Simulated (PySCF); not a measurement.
## Single-point calculation, with input and output: C$_{2}$H$_{7}$AlO

The run: single-point calculation of C$_{2}$H$_{7}$AlO, SMILES [CH3][Al]([CH3])[OH]. Method and program: HF/3-21G, RHF (PySCF 2.14.0).

The geometry comes from this level: PBE0-D4/def2-TZVP.

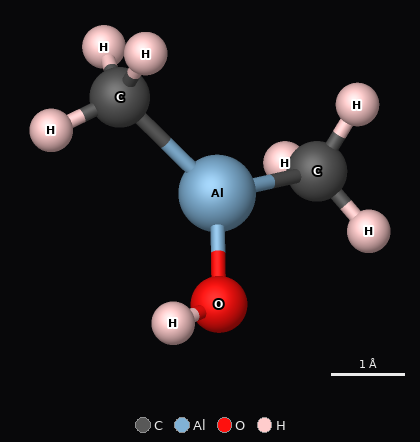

Fig. 1: The input geometry (ball-and-stick view, seen at a tilt). Sticks mark near contacts.

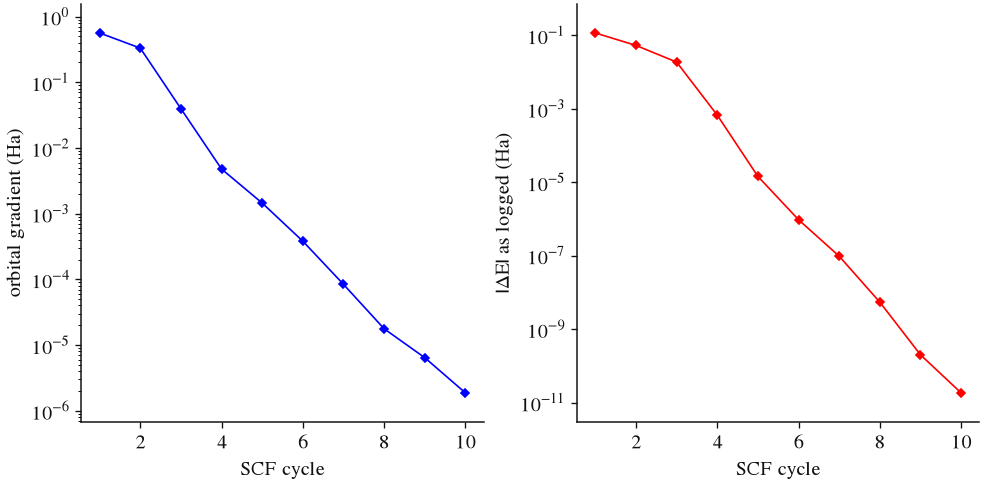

Fig. 2: Convergence of the self-consistent field: orbital gradient and size of the energy change against the SCF cycle. The residual falls at every step.

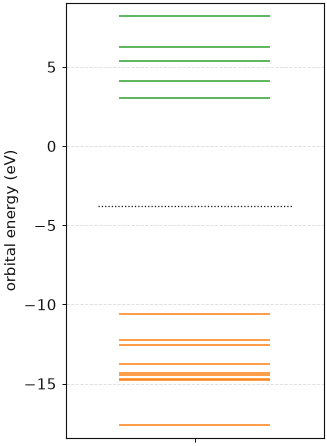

Fig. 3: Orbital energies near the frontier; the dotted line parts filled from empty levels, and levels within 0.02 eV of each other stand side by side. Highest filled −10.57 eV, lowest empty 3.04 eV, 13.61 eV apart.

The input that produced these results follows, with the program's output.

**The input (run.py)**
```python
from pyscf import gto

mol = gto.M(
    atom='input.xyz',
    basis='3-21g',
    verbose=4,
    max_memory=1860,
)

myscf = mol.RHF()
myscf.conv_tol = 1e-10
myscf.kernel()
if not myscf.converged:
    myscf = myscf.newton().run(myscf.mo_coeff, myscf.mo_occ)

e_tot = myscf.e_tot
print('E = %.10f Eh' % e_tot)
```

**File input.xyz**
```
11
C2H7AlO
C     -0.015900     1.513700    -1.055700
Al    -0.229400    -0.242300    -0.246600
C      0.537500    -0.754200     1.475800
O     -1.135900    -1.369900    -1.148400
H      1.037800     1.807200    -1.105000
H     -0.523000     2.283700    -0.464200
H     -0.425500     1.548200    -2.067700
H      1.530400    -1.197100     1.337200
H     -0.068800    -1.495100     2.004500
H      0.667000     0.108000     2.136200
H     -1.308600    -2.259500    -0.845500
```

Launched with:
```bash
OMP_NUM_THREADS=1 python run.py
```

**What the program printed**
```
PySCF version 2.14.0

[INPUT] num. atoms = 11
[INPUT] num. electrons = 40
[INPUT] charge = 0
[INPUT] spin (= nelec alpha-beta = 2S) = 0
[INPUT] symmetry False subgroup None
[INPUT] Mole.unit = angstrom
[INPUT] Symbol           X                Y                Z      unit          X                Y                Z       unit  Magmom
[INPUT]  1 C     -0.015900000000   1.513700000000  -1.055700000000 AA   -0.030046645381   2.860478434754  -1.994983869703 Bohr   0.0
[INPUT]  2 Al    -0.229400000000  -0.242300000000  -0.246600000000 AA   -0.433503172975  -0.457880639982  -0.466006462318 Bohr   0.0
[INPUT]  3 C      0.537500000000  -0.754200000000   1.475800000000 AA    1.015727791954  -1.425231443147   2.788857814633 Bohr   0.0
[INPUT]  4 O     -1.135900000000  -1.369900000000  -1.148400000000 AA   -2.146539904893  -2.588735818042  -2.170161481451 Bohr   0.0
[INPUT]  5 H      1.037800000000   1.807200000000  -1.105000000000 AA    1.961157772074   3.415113052314  -2.088147367644 Bohr   0.0
[INPUT]  6 H     -0.523000000000   2.283700000000  -0.464200000000 AA   -0.988326763148   4.315567550669  -0.877210867023 Bohr   0.0
[INPUT]  7 H     -0.425500000000   1.548200000000  -2.067700000000 AA   -0.804078466002   2.925673986052  -3.907386707763 Bohr   0.0
[INPUT]  8 H      1.530400000000  -1.197100000000   1.337200000000 AA    2.892036861034  -2.262191143717   2.526941773768 Bohr   0.0
[INPUT]  9 H     -0.068800000000  -1.495100000000   2.004500000000 AA   -0.130013157370  -2.825329528837   3.787956016691 Bohr   0.0
[INPUT] 10 H      0.667000000000   0.108000000000   2.136200000000 AA    1.260447325085   0.204090421453   4.036832947296 Bohr   0.0
[INPUT] 11 H     -1.308600000000  -2.259500000000  -0.845500000000 AA   -2.472895606606  -4.269836178455  -1.597763438320 Bohr   0.0

nuclear repulsion = 154.609069749582
number of shells = 36
number of NR pGTOs = 93
number of NR cGTOs = 54
basis = 3-21g
ecp = {}

******** <class 'pyscf.scf.hf.RHF'> ********
method = RHF
initial guess = minao
damping factor = 0
level_shift factor = 0
DIIS = <class 'pyscf.scf.diis.CDIIS'>
diis_start_cycle = 1
diis_space = 8
diis_damp = 0
SCF conv_tol = 1e-10
SCF conv_tol_grad = None
SCF max_cycles = 50
direct_scf = True
direct_scf_tol = 1e-13
Set gradient conv threshold to 1e-05
Initial guess from minao.
init E= -394.305675132017
  HOMO = -0.290397671652078  LUMO = 0.0353834683550169  gap/eV = 8.86496
cycle= 1 E= -394.421689735164  delta_E= -0.116  |g|= 0.563  |ddm|= 2.58
  HOMO = -0.347660646977375  LUMO = 0.122506338365468  gap/eV = 12.79390
cycle= 2 E= -394.474790152807  delta_E= -0.0531  |g|= 0.331  |ddm|= 0.636
  HOMO = -0.384539437609039  LUMO = 0.11203271374351  gap/eV = 13.51242
cycle= 3 E= -394.493453671021  delta_E= -0.0187  |g|= 0.0396  |ddm|= 0.229
  HOMO = -0.388768702245212  LUMO = 0.111404489267212  gap/eV = 13.61041
cycle= 4 E= -394.494125700233  delta_E= -0.000672  |g|= 0.00478  |ddm|= 0.0779
  HOMO = -0.387948465604099  LUMO = 0.111917250699978  gap/eV = 13.60204
cycle= 5 E= -394.494140100814  delta_E= -1.44e-05  |g|= 0.00145  |ddm|= 0.0133
  HOMO = -0.388491110324509  LUMO = 0.11178568739818  gap/eV = 13.61323
cycle= 6 E= -394.494141053111  delta_E= -9.52e-07  |g|= 0.000381  |ddm|= 0.0027
  HOMO = -0.388554451394502  LUMO = 0.111726329141542  gap/eV = 13.61333
cycle= 7 E= -394.494141149818  delta_E= -9.67e-08  |g|= 8.4e-05  |ddm|= 0.000893
  HOMO = -0.388555169446338  LUMO = 0.111729893282464  gap/eV = 13.61345
cycle= 8 E= -394.49414115524  delta_E= -5.42e-09  |g|= 1.77e-05  |ddm|= 0.000211
  HOMO = -0.388556049833918  LUMO = 0.111728878577241  gap/eV = 13.61345
cycle= 9 E= -394.494141155441  delta_E= -2e-10  |g|= 6.42e-06  |ddm|= 3.82e-05
  HOMO = -0.38855551934633  LUMO = 0.111728787964417  gap/eV = 13.61343
cycle= 10 E= -394.494141155459  delta_E= -1.83e-11  |g|= 1.87e-06  |ddm|= 1.16e-05
  HOMO = -0.388555442382141  LUMO = 0.111728922000705  gap/eV = 13.61343
Extra cycle  E= -394.494141155461  delta_E= -2.39e-12  |g|= 8.41e-07  |ddm|= 3.11e-06
converged SCF energy = -394.494141155461
E = -394.4941411555 Eh
```

**Results in brief**

| quantity | value |
| --- | --- |
| outcome | converged |
| total energy | −394.494141 hartree |
| basis functions | 54 |
| HOMO | −10.57 eV |
| LUMO | 3.04 eV |
| dipole moment | 1.82 D |
| hardware | 1 thread of Intel Xeon @ 2.70GHz, 189 GiB of memory available, shared host |
| wall time | 1.1 s |
| peak memory | 0.13 GiB |
